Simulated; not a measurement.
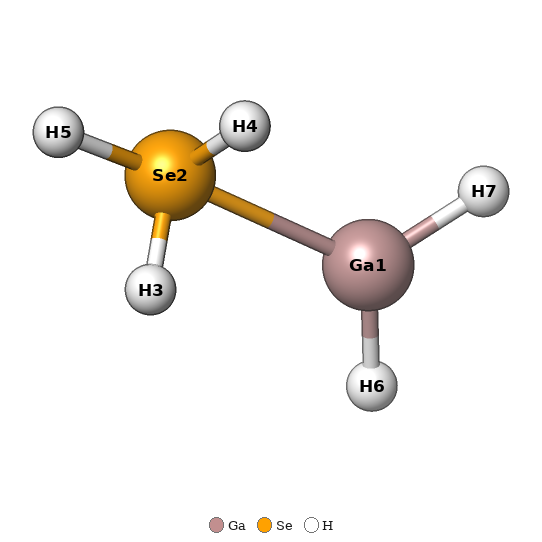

Numbered structure. Computed geometry: PBE0-D4/def2-TZVP optimisation. No frequency run is at hand to confirm it as a minimum.

### Describe the coordination of atom 2.

Se2 has 4 neighbours (Ga1 at 2.79, H3 at 1.46, H4 at 1.46, H5 at 1.74 Å); the arrangement is see-saw.

### What is the geometry at Ga1?

Ga1 has 3 neighbours (Se2 at 2.79, H6 at 1.60, H7 at 1.60 Å); the arrangement is trigonal planar.

The PBE0-D4/def2-TZVP run behind this (7 atoms in its input) took 27 s on 2 threads of Arm Neoverse V1. The host was shared, so the time is rough. The program was a development build.
